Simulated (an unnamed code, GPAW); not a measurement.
# Screening of a field by 2H-TiBr2 bilayer, 3R (AB)

How does 2H-TiBr2 bilayer, 3R (AB) screen a perpendicular field?

Method: unnamed-code plane waves; layer without images along its normal, relaxation of atoms and in-plane cell, with D3(BJ) dispersion, in the first sound run; inputs show where later runs differ, in GPAW 26.7.0 and the unnamed code.

### 1. Starting point

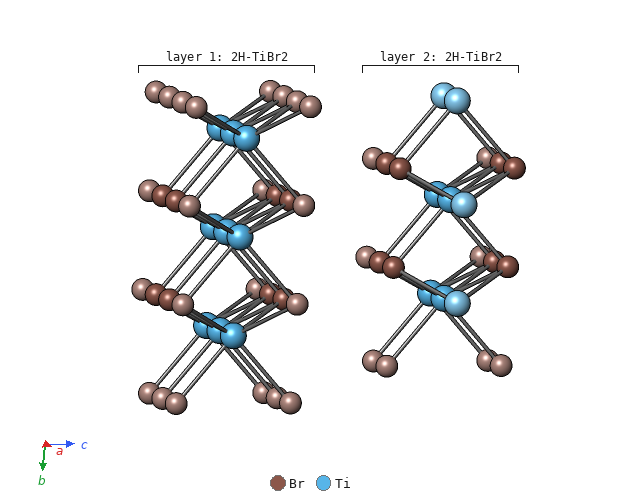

Start, viewed from the side, with the c axis across the page; bromine brown, titanium blue. 2×2×1 cells are drawn. Some periodic images of atoms are drawn too.

The cell holds 6 atoms: 4 Br and 2 Ti. Cell: a = 3.614 Å, b = 3.614 Å, c = 28.303 Å, α = 90.0°, β = 90.0°, γ = 120.0°. Regions: layer 1: 2H-TiBr2, 3 atoms (2 Br and 1 Ti); layer 2: 2H-TiBr2, 3 atoms (2 Br and 1 Ti). Vacuum lies along c.

### 2. Relaxation

The atoms are relaxed first, since the surface dipole, and with it the work function, follows the positions of the outer layers.

Input file input.yaml:

```yaml
crystal:
  lattice:
    - [3.61416, 0.0, 0.0]
    - [-1.80708, 3.1299543733, 0.0]
    - [0.0, 0.0, 28.3032940707]
  atoms:
    - { symbol: Br, position: [0.3333333333, 0.6666666667, 0.3179841886] }
    - { symbol: Ti, position: [0.0, 0.0, 0.3807268331] }
    - { symbol: Br, position: [0.3333333333, 0.6666666667, 0.4434694776] }
    - { symbol: Br, position: [0.6666666667, 0.3333333333, 0.5565305224] }
    - { symbol: Ti, position: [0.3333333333, 0.6666666667, 0.6192731669] }
    - { symbol: Br, position: [0.6666666667, 0.3333333333, 0.6820158114] }
  periodic: [true, true, false]
kpoints:
  mp_grid: { grid: [9, 9, 1] }
hamiltonian:
  xc: pbe
  dispersion: d3bj
scf:
  occupations: { method: fermi_dirac, width: 0.05 }
relax:
  f_tol: 0.01
  max_steps: 90
  cell: {}
```

Run with:

```sh
$ dft run input.yaml --threads 4 --pin off --max-ram 8192MiB --backend cpu --events-out ev --progress --plain --runs-dir out
```

Numbers of over 12 decimals in the logs are rounded to 6 here.

The program printed:

```text
Warning: crystal.periodic: the lattice vector that does not repeat stood 0.000° off the slab's normal, 28.303 Å along it as the deck builds it. The run solves the slab on a vector along the normal, 44.407 Å long, with every atom where it was (on the deck's vector they left 18.00 Å outside them, and the widest stretch free of ions among them is 3.20 Å). A fractional position that the run reports is one of the run's ce [...]
crystal.periodic: the lattice vector that does not repeat stood 0.000° off the slab's normal, 28.303 Å along it as the deck builds it. The run solves the slab on a vector along the normal, 44.407 Å long, with every atom where it was (on the deck's vector they left 18.00 Å outside them, and the widest stretch free of ions among them is 3.20 Å). A fractional position that the run reports is one of the run's cell, which [...]
Engine: dft, x86_64-unknown-linux-gnu
Pseudopotentials: kind: paw
Pseudopotential: Br, paw, valence charge 7, recommended cutoff 420 eV (normal), Br.paw
Pseudopotential: Ti, paw, valence charge 12, recommended cutoff 420 eV (normal), Ti.paw
Functional definition: PBE
  parameter kappa = 0.804
  parameter beta = 0.066725
  exchange = pbe_x(kappa = kappa, mu = beta*pi^2/3)
  correlation = pbe_c(beta = beta)
Crystal: 6 atoms, lattice volume = 502.334 Å³
Basis set: ecut = 420 eV, 9689 PW (Γ), exchange–correlation on 50×50×600 points (8 copies of the dense FFT grid, shifted against one another)
Bands: 32, of which v1, the nominal top of the filled ones, is band 26 counted from 1 (25 counted from 0)
Symmetry: 6 space group operations
Space group: P3m1 (ITA 156), of the structure as read, at distance tolerance 7.9e-5 Å
k-points: 12 of 81 (time reversal used)
Non-local potential: Br, projectors of the file, l = 0: 2, l = 1: 2, l = 2: 2
Non-local potential: Ti, projectors of the file, l = 0: 3, l = 1: 2, l = 2: 3, l = 3: 1
PAW form: soft (Blöchl's): semilocal exchange-correlation on the pseudo side does not see the compensation charge
PAW one-centre angular grid: Br, 110 points (default); XC on 64 Gauss nodes
PAW one-centre angular grid: Ti, 590 points (default); XC on 64 Gauss nodes
Initial density: superposition of atomic densities (neutral atoms: chi_scale 0, normalization atom), corrected by the library's trained network
Initial wavefunctions: pseudopotential atomic-orbital guess
Functional: x = pbe(κ = 0.804, μ = 0.219515), c = pbe(β = 0.066725)
SCF iter   1: F=—  HF=-16140.069434 eV  |F-HF|=—  |Δ(HF+E_count)|=         —  Δρ=2.19e-3  dr2=1.69e-2  ethr=1.77e-3  ⟨swp⟩=12.4  Hψ=2398  notcnv=0
preconditioner: auto → Resta (q_TF=auto, 1.870 Å⁻¹)  ε∞=2.7  [insulator: Δε(μ)=0.575 eV  Ē_g=7.701 eV  σ=0.050 eV  W_gap=0.99  n_scr=26 (ndim 8)  ℏωp=9.9 eV  f_vac=0.684  D(μ)=0.02/eV (n_scr^D=0)  ε∞_Penn≈2.7  vacuum switching on, ρ_ref=4.3e-3 e/Å³]
SCF iter   2: F=—  HF=-16140.073689 eV  |F-HF|=—  |Δ(HF+E_count)|=   4.26e-3  Δρ=1.09e-3  dr2=3.69e-3  ethr=3.25e-5  ⟨swp⟩=3.3  Hψ=1031  notcnv=0
SCF iter   3: F=—  HF=-16140.076884 eV  |F-HF|=—  |Δ(HF+E_count)|=   3.20e-3  Δρ=7.49e-4  dr2=4.70e-3  ethr=7.10e-6  ⟨swp⟩=3.6  Hψ=874  notcnv=0  defer=2
SCF iter   4: F=—  HF=-16140.076459 eV  |F-HF|=—  |Δ(HF+E_count)|=   4.25e-4  Δρ=1.97e-4  dr2=1.06e-4  ethr=7.10e-6  ⟨swp⟩=2.8  Hψ=718  notcnv=0
SCF iter   5: F=—  HF=-16140.076637 eV  |F-HF|=—  |Δ(HF+E_count)|=   1.78e-4  Δρ=6.24e-5  dr2=2.48e-5  ethr=2.03e-7  ⟨swp⟩=3.0  Hψ=804  notcnv=0
SCF iter   6: F=—  HF=-16140.076601 eV  |F-HF|=—  |Δ(HF+E_count)|=   3.52e-5  Δρ=2.88e-5  dr2=6.12e-6  ethr=4.77e-8  ⟨swp⟩=3.1  Hψ=720  notcnv=0
SCF iter   7: F=—  HF=-16140.076604 eV  |F-HF|=—  |Δ(HF+E_count)|=   2.19e-6  Δρ=9.91e-6  dr2=7.17e-7  ethr=1.18e-8  ⟨swp⟩=2.8  Hψ=708  notcnv=0
SCF iter   8: F=-16140.076604 eV  HF=-16140.076604 eV  |F-HF|=1.41e-8  |Δ(HF+E_count)|=   6.60e-7  Δρ=3.32e-6  dr2=8.65e-8  ethr=1.92e-10  ⟨swp⟩=5.0  Hψ=2101  notcnv=0
SCF 1 converged in 8 iterations: F = -16140.076604 eV  dr2 = 8.65e-8
  greatest PAW one-centre occupation: 0.999 electrons in one spin orbital (limit 2), on the Ti atom at site 4 (counted from 0), in its partial waves of l = 0
relax step   1: F+E_penalty+E_count = -16140.07660434 eV  Δ(F+E_penalty+E_count) = +0.000e0 eV  max|allowed force component| = 1.006e0 eV/Å  Δτ_max = 0.0000 Å  P = -10.268 N/m  Ω = 502.334 Å³  fix = [c, alpha, beta]  reactions: c -0.000 N/m  (8 SCF iters, dr2 threshold 1.00e-7 eV, accepted)
Crystal: 6 atoms, lattice volume = 457.468 Å³
Basis set: ecut = 420 eV, 8873 PW (Γ), exchange–correlation on 50×50×600 points (8 copies of the dense FFT grid, shifted against one another)
Initial density: handed on by an earlier stage of this run
Initial wavefunctions: those handed on with the density
iter 1 solved again at ethr=3.06e-3 eV; its pass at ethr=3.10e-3 eV (dr2=1.59e0 eV) is discarded
SCF iter   1: F=—  HF=-16140.738141 eV  |F-HF|=—  |Δ(HF+E_count)|=         —  Δρ=1.05e-2  dr2=1.59e0  ethr=3.06e-3  ⟨swp⟩=1.1  Hψ=3278  notcnv=0
preconditioner: auto → Resta (q_TF=auto, 1.899 Å⁻¹)  ε∞=2.6  [insulator: Δε(μ)=0.702 eV  Ē_g=8.248 eV  σ=0.050 eV  W_gap=1.00  n_scr=26 (ndim 8)  ℏωp=10.4 eV  f_vac=0.693  D(μ)=0.00/eV (n_scr^D=0)  ε∞_Penn≈2.6  vacuum switching on, ρ_ref=4.9e-3 e/Å³]
SCF iter   2: F=—  HF=-16140.597457 eV  |F-HF|=—  |Δ(HF+E_count)|=   1.41e-1  Δρ=9.33e-3  dr2=6.15e-1  ethr=3.06e-3  ⟨swp⟩=3.8  Hψ=808  notcnv=0
SCF iter   3: F=—  HF=-16140.472849 eV  |F-HF|=—  |Δ(HF+E_count)|=   1.25e-1  Δρ=2.10e-3  dr2=1.89e-2  ethr=1.18e-3  ⟨swp⟩=3.7  Hψ=745  notcnv=0
SCF iter   4: F=—  HF=-16140.471195 eV  |F-HF|=—  |Δ(HF+E_count)|=   1.65e-3  Δρ=9.96e-4  dr2=6.91e-3  ethr=3.64e-5  ⟨swp⟩=3.7  Hψ=920  notcnv=0  defer=1
SCF iter   5: F=—  HF=-16140.470359 eV  |F-HF|=—  |Δ(HF+E_count)|=   8.36e-4  Δρ=4.29e-4  dr2=1.17e-3  ethr=1.33e-5  ⟨swp⟩=3.9  Hψ=993  notcnv=0
SCF iter   6: F=—  HF=-16140.470173 eV  |F-HF|=—  |Δ(HF+E_count)|=   1.86e-4  Δρ=1.20e-4  dr2=1.36e-4  ethr=2.25e-6  ⟨swp⟩=2.9  Hψ=716  notcnv=0
SCF iter   7: F=—  HF=-16140.470138 eV  |F-HF|=—  |Δ(HF+E_count)|=   3.51e-5  Δρ=4.01e-5  dr2=8.21e-6  ethr=2.62e-7  ⟨swp⟩=2.8  Hψ=737  notcnv=0  defer=2
SCF iter   8: F=—  HF=-16140.470138 eV  |F-HF|=—  |Δ(HF+E_count)|=   5.82e-7  Δρ=1.40e-5  dr2=1.76e-6  ethr=1.58e-8  ⟨swp⟩=3.0  Hψ=806  notcnv=0
SCF iter   9: F=—  HF=-16140.470139 eV  |F-HF|=—  |Δ(HF+E_count)|=   2.13e-7  Δρ=1.02e-5  dr2=6.01e-7  ethr=1.15e-9  ⟨swp⟩=6.9  Hψ=1722  notcnv=0
SCF iter  10: F=-16140.470139 eV  HF=-16140.470139 eV  |F-HF|=1.10e-8  |Δ(HF+E_count)|=   4.64e-8  Δρ=2.06e-6  dr2=1.98e-8  ethr=1.15e-9  ⟨swp⟩=5.1  Hψ=1355  notcnv=0
[...]
SCF iter   4: F=—  HF=-16140.679864 eV  |F-HF|=—  |Δ(HF+E_count)|=   5.19e-4  Δρ=3.60e-4  dr2=9.97e-4  ethr=1.60e-5  ⟨swp⟩=2.8  Hψ=795  notcnv=0
SCF iter   5: F=—  HF=-16140.679726 eV  |F-HF|=—  |Δ(HF+E_count)|=   1.38e-4  Δρ=1.69e-4  dr2=1.32e-4  ethr=1.92e-6  ⟨swp⟩=3.1  Hψ=659  notcnv=0
SCF iter   6: F=—  HF=-16140.679717 eV  |F-HF|=—  |Δ(HF+E_count)|=   9.74e-6  Δρ=6.35e-5  dr2=2.97e-5  ethr=2.53e-7  ⟨swp⟩=2.7  Hψ=762  notcnv=0
SCF iter   7: F=—  HF=-16140.679718 eV  |F-HF|=—  |Δ(HF+E_count)|=   9.41e-7  Δρ=2.99e-5  dr2=7.49e-6  ethr=5.72e-8  ⟨swp⟩=2.8  Hψ=612  notcnv=0
SCF iter   8: F=—  HF=-16140.679718 eV  |F-HF|=—  |Δ(HF+E_count)|=   2.95e-8  Δρ=1.60e-5  dr2=1.81e-6  ethr=1.44e-8  ⟨swp⟩=3.1  Hψ=712  notcnv=0
SCF iter   9: F=-16140.679718 eV  HF=-16140.679718 eV  |F-HF|=4.26e-8  |Δ(HF+E_count)|=   7.27e-8  Δρ=4.82e-6  dr2=7.58e-8  ethr=1.15e-9  ⟨swp⟩=6.7  Hψ=1673  notcnv=0
SCF 3 converged in 9 iterations: F = -16140.679718 eV  dr2 = 7.58e-8
relax step   3: F+E_penalty+E_count = -16140.67971766 eV  Δ(F+E_penalty+E_count) = -2.096e-1 eV  max|allowed force component| = 2.464e-1 eV/Å  Δτ_max = 0.1913 Å  P = +0.284 N/m  Ω = 445.131 Å³  energy of the carried Pulay correction = +1.425e-3 eV  fix = [c, alpha, beta]  reactions: c +0.000 N/m  (9 SCF iters, dr2 threshold 6.00e-7 eV, accepted)
[...]
relax step   4: F+E_penalty+E_count = -16140.69153291 eV  Δ(F+E_penalty+E_count) = -1.182e-2 eV  max|allowed force component| = 7.353e-2 eV/Å  Δτ_max = 0.0724 Å  P = +0.092 N/m  Ω = 449.689 Å³  energy of the carried Pulay correction = +1.306e-3 eV  fix = [c, alpha, beta]  reactions: c +0.000 N/m  (7 SCF iters, dr2 threshold 6.00e-7 eV, accepted)
[...]
relax step   5: F+E_penalty+E_count = -16140.69398425 eV  Δ(F+E_penalty+E_count) = -2.451e-3 eV  max|allowed force component| = 6.027e-3 eV/Å  Δτ_max = 0.0428 Å  P = +0.019 N/m  Ω = 449.524 Å³  energy of the carried Pulay correction = +1.310e-3 eV  fix = [c, alpha, beta]  reactions: c +0.000 N/m  (7 SCF iters, dr2 threshold 3.38e-7 eV, accepted)
[...]
relax step   6: F+E_penalty+E_count = -16140.69410137 eV  Δ(F+E_penalty+E_count) = -1.171e-4 eV  max|allowed force component| = 9.936e-3 eV/Å  Δτ_max = 0.0224 Å  P = +0.028 N/m  Ω = 449.681 Å³  energy of the carried Pulay correction = +1.306e-3 eV  fix = [c, alpha, beta]  reactions: c +0.000 N/m  (12 SCF iters, accepted)
[...]
relax step   7: F+E_penalty+E_count = -16140.69223819 eV  Δ(F+E_penalty+E_count) = +1.863e-3 eV  max|allowed force component| = 1.007e-2 eV/Å  Δτ_max = 0.0000 Å  P = +0.040 N/m  Ω = 449.681 Å³  fix = [c, alpha, beta]  reactions: c +0.000 N/m  stress off target by 3.96e-2 N/m on what of the cell is left free  SCF on the basis re-selected at this cell (its energy is not comparable with the rows above)  (8 SCF iters)
[...]
relax step   8: F+E_penalty+E_count = -16140.69227818 eV  Δ(F+E_penalty+E_count) = -3.999e-5 eV  max|allowed force component| = 3.155e-3 eV/Å  Δτ_max = 0.0081 Å  P = +0.002 N/m  Ω = 449.681 Å³  fix = [c, alpha, beta]  reactions: c +0.000 N/m  (7 SCF iters, dr2 threshold 6.34e-9 eV, accepted)
iter 1 solved again at ethr=1.91e-7 eV; its pass at ethr=3.10e-3 eV (dr2=9.93e-5 eV) is discarded
SCF iter   1: F=—  HF=-16140.692413 eV  |F-HF|=—  |Δ(HF+E_count)|=         —  Δρ=1.09e-6  dr2=3.54e-9  ethr=1.91e-7  ⟨swp⟩=7.0  Hψ=4543  notcnv=0
eigensolver tolerance schedule: the retry pair's looser diagonalisation over-reported the residual by 28042.43 of it (diagonalisation noise at an unbounded share of the residual, at the tolerance the schedule requests for it); recorded, not acted on — ethr = c·dr2/N_el stays at c = 1.0e-1
preconditioner: auto → Resta (q_TF=auto, 1.904 Å⁻¹)  ε∞=2.6  [insulator: Δε(μ)=0.712 eV  Ē_g=8.410 eV  σ=0.050 eV  W_gap=1.00  n_scr=26 (ndim 8)  ℏωp=10.5 eV  f_vac=0.691  D(μ)=0.00/eV (n_scr^D=0)  ε∞_Penn≈2.6  vacuum switching on, ρ_ref=5.1e-3 e/Å³]
SCF iter   2: F=—  HF=-16140.692278 eV  |F-HF|=—  |Δ(HF+E_count)|=   1.35e-4  Δρ=6.62e-7  dr2=2.22e-9  ethr=6.81e-12  ⟨swp⟩=6.8  Hψ=1761  notcnv=0
SCF iter   3: F=—  HF=-16140.692278 eV  |F-HF|=—  |Δ(HF+E_count)|=  7.28e-11  Δρ=4.13e-7  dr2=5.20e-10  ethr=4.26e-12  ⟨swp⟩=2.1  Hψ=482  notcnv=0
SCF iter   4: F=—  HF=-16140.692278 eV  |F-HF|=—  |Δ(HF+E_count)|=  4.15e-10  Δρ=1.98e-7  dr2=2.14e-10  ethr=1.00e-12  ⟨swp⟩=3.7  Hψ=850  notcnv=0
SCF iter   5: F=—  HF=-16140.692278 eV  |F-HF|=—  |Δ(HF+E_count)|=  3.31e-10  Δρ=5.97e-8  dr2=1.62e-11  ethr=1.00e-12  ⟨swp⟩=2.0  Hψ=541  notcnv=0
SCF iter   6: F=-16140.692278 eV  HF=-16140.692278 eV  |F-HF|=3.27e-11  |Δ(HF+E_count)|=  7.28e-11  Δρ=5.88e-8  dr2=1.12e-11  ethr=1.00e-12  ⟨swp⟩=9.2  Hψ=2321  notcnv=0
SCF 9 converged in 6 iterations: F = -16140.692278 eV  dr2 = 1.12e-11
relax step   9: F+E_penalty+E_count = -16140.69227818 eV  Δ(F+E_penalty+E_count) = -8.004e-10 eV  max|allowed force component| = 3.150e-3 eV/Å  Δτ_max = 0.0000 Å  P = +0.002 N/m  Ω = 449.681 Å³  fix = [c, alpha, beta]  reactions: c +0.000 N/m  stress off target by 2.31e-3 N/m on what of the cell is left free  SCF on the basis re-selected at this cell (its energy is not comparable with the rows above)  (6 SCF iters)
basis re-selected at this cell: Δ(F+E_penalty+E_count) = -8.004e-10 eV, ΔP = +0.000 N/m vs the last step (what re-selecting the basis moved, of the pressure what is left beyond the Pulay correction that the steps carried, after the strain that the cell walked since its last selection, with what the two solves' SCF thresholds leave and, on support functions, any second-order correction that the steps lacked; it is no  [...]
SCF converged after 6 iterations
Free energy (F): -16140.692278 eV
Harris-Foulkes:  -16140.692278 eV  (|F-HF|=3.27e-11)
Internal energy: -16140.692172 eV  (E = F + TS)
E sigma→0 (E₀):  -16140.692225 eV
Entropy (-TS):   -0.000106 eV (-0.018 meV/atom)
Fermi energy:    -3.502719 eV
--- Per-component energies (eV) ---
  E_band       = -1090.703575
  E_kinetic    = 1082.797143
  E_local      = -172499.793886  (includes V_loc(G=0)·N_el)
  E_nonlocal   = 300.716942
  E_hartree    = 85537.907455
  E_xc         = -1254.497681
  E_vxc        = -660.652129  (∫ρ·V_xc dr)
  E_paw        = -11083.154464  (= ΣΔE_a)
  E_vpaw       = -389.587174  (= ΣTr[D̂ρ^β])
  E_aug_tail   = 0.000208  (compensation charges beyond the density's cutoff)
  E_ewald      = 81777.261975
  E_disp       = -1.929865  (pairwise vdW)
  E_smearing   = -0.000106  (= −TS)
  E_closure    = -0.000000  (closes the sum)
  Σ components = -16140.692278   (vs F -16140.692278, Δ=0.00e0)
--- Forces (eV/Å), atoms counted from 1 ---
  atom   1  Br     0.00000000     0.00000000     0.00230233
  atom   2  Ti    -0.00000000     0.00000000     0.00086905
  atom   3  Br    -0.00000000     0.00000000    -0.00313182
  atom   4  Br    -0.00000000    -0.00000000     0.00315042
  atom   5  Ti    -0.00000000     0.00000000    -0.00083406
  atom   6  Br    -0.00000000     0.00000000    -0.00235546
  max |Σ_I F_I| component: 4.59e-7 eV/Å
--- 2D stress c σ (N/m, compression-positive) ---
        0.002307       0.000000      -0.000000
        0.000000       0.002307       0.000000
       -0.000000       0.000000       0.000000
  P = ½ c Tr σ = 0.0023 N/m
--- Relaxed structure (7 steps of the walk, 7 accepted, 2 SCFs on fresh bases) ---
  F+E_penalty+E_count = -16140.69227818 eV   max|allowed force component| = 3.150e-3 eV/Å   (the final SCF, on the basis selected at the relaxed cell)
  cell:  # Å, volume = 449.6805 Å³
    - [3.419503, 0, 0]
    - [-1.709752, 2.961377, 0]
    - [0, 0, 44.406588]
  atoms:
    - { symbol: Br, position: [0.333333, 0.666667, 0.206217] }
    - { symbol: Ti, position: [1.894926356386608e-17, -4.2284246871806777e-17, 0.244360] }
    - { symbol: Br, position: [0.333333, 0.666667, 0.282381] }
    - { symbol: Br, position: [0.666667, 0.333333, 0.354984] }
    - { symbol: Ti, position: [0.333333, 0.666667, 0.393007] }
    - { symbol: Br, position: [0.666667, 0.333333, 0.431152] }
```

The job ended after 28 s (4 threads of AMD EPYC 9R14 (Zen 4), shared host; peak memory 0.89 GiB).

This run has no spin polarisation, although Ti can carry a moment.

The steps of the relaxation:

| step | energy less that of the first step (eV) | largest force component (eV/Å) | volume (Å³) |
| --- | --- | --- | --- |
| 1 | 0.0000 | 1.0065 | 502.33 |
| 2 | -0.3935 | 1.1742 | 457.47 |
| 3 | -0.6031 | 0.2464 | 445.13 |
| 4 | -0.6149 | 0.0735 | 449.69 |
| 5 | -0.6174 | 0.0060 | 449.52 |
| 6 | -0.6175 | 0.0099 | 449.68 |
| 7* | -0.6156 | 0.0101 | 449.68 |
| 8 | -0.6157 | 0.0032 | 449.68 |
| 9* | -0.6157 | 0.0032 | 449.68 |

Relaxation steps marked * repeat the geometry before them on a plane-wave basis chosen anew for their cell, so energy and pressure can jump there.

The run keeps the 6 symmetry operations that it works with, so distortions that break them were not tested.

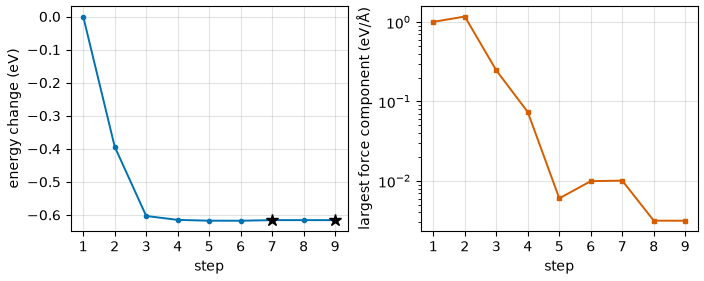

Energy and largest force along the relaxation. Stars mark steps on a basis chosen anew.

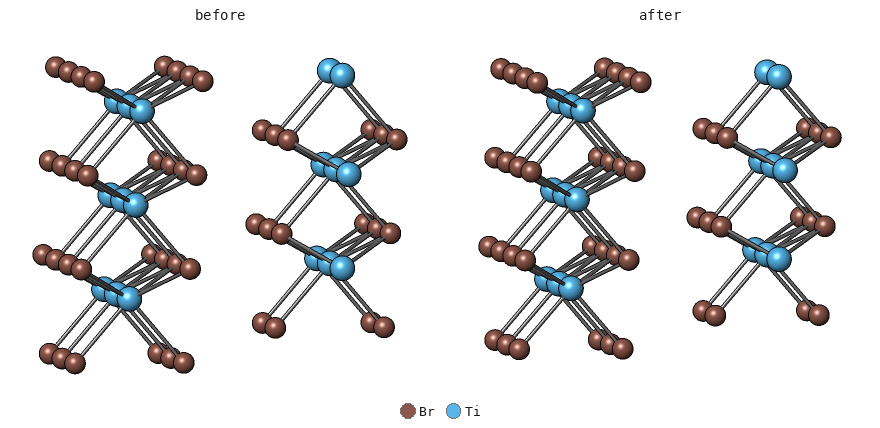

Before and after, at one scale.

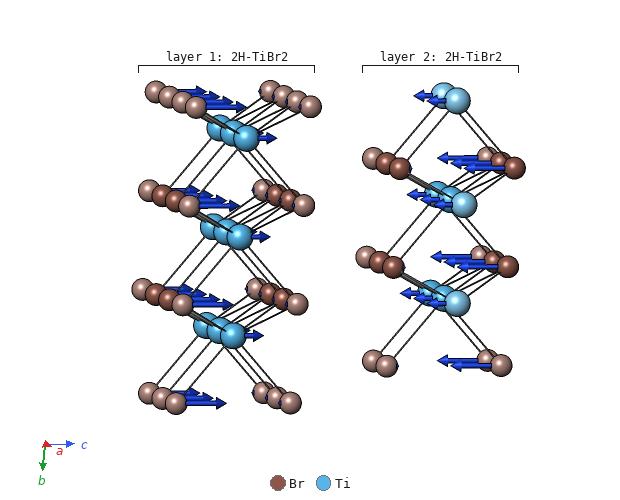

Displacements in the relaxation, exaggerated, measured against the changing cell; the longest in the cell stands for 0.16 Å. 2×2×1 cells are drawn. Some periodic images of atoms are drawn too.

| cell as run | before | after | change |
| --- | --- | --- | --- |
| a (Å) | 3.614 | 3.420 | -5.4 % |
| b (Å) | 3.614 | 3.420 | -5.4 % |

The atoms that moved most (Å, along periodic axes as changes of fractional coordinates times the final cell, across vacuum about the mean position):

| atom | dx | dy | dz | length |
| --- | --- | --- | --- | --- |
| Br1 | 0.000 | 0.000 | 0.157 | 0.157 |
| Br6 | 0.000 | 0.000 | -0.157 | 0.157 |
| Ti5 | 0.000 | 0.000 | -0.075 | 0.075 |
| Ti2 | 0.000 | 0.000 | 0.075 | 0.075 |
| Br3 | 0.000 | 0.000 | -0.012 | 0.012 |
| Br4 | 0.000 | 0.000 | 0.012 | 0.012 |

Final coordinates:

```xyz
6
Lattice="3.4195 0.0000 0.0000 -1.7098 2.9614 0.0000 0.0000 0.0000 44.4066" Properties=species:S:1:pos:R:3
Br    0.0000    1.9743    9.1574
Ti    0.0000    0.0000   10.8512
Br    0.0000    1.9743   12.5396
Br    1.7098    0.9871   15.7636
Ti    0.0000    1.9743   17.4521
Br    1.7098    0.9871   19.1460
```

This step gave:

| Property | Result |
| --- | --- |
| free energy | -16140.6923 eV |
| gap by band count | 0.7116 eV |
| symmetry operations | 6 |

The relaxation lowered the energy of the cell by 0.616 eV.

[end of part 1 of 3]

[Logs are printed without paths, hosts, clocks, repeated set-up lines and the standing remarks that a program may print on its own settings, such as how far it seeks lower states.]

[Hosts, paths, dates, database ids (printed as entryN), source tags and the programs' standing remarks are cut or masked in the printed files.]
